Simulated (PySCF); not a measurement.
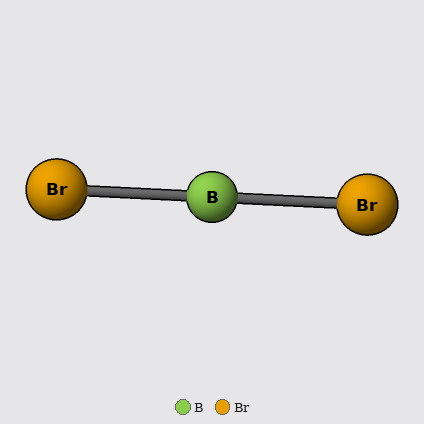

Charge +1, singlet. Sticks follow a distance rule. Harmonic vibrations computed with RKS-based PBE0, B def2-TZVP, Br def2-TZVP; non-relativistic; density fitting (PySCF 2.14.0) at a stationary point of the same level.

Question: How many imaginary frequencies does it have?

Answer: A minimum: no imaginary frequency, and the lowest mode lies at 278 cm⁻¹.

Question: List the wavenumbers.

Answer: 4 modes: 278, 278, 339, 1276 cm⁻¹.

The PySCF run behind this (3 atoms in its input) took 13 s on 4 threads (processor not recorded).
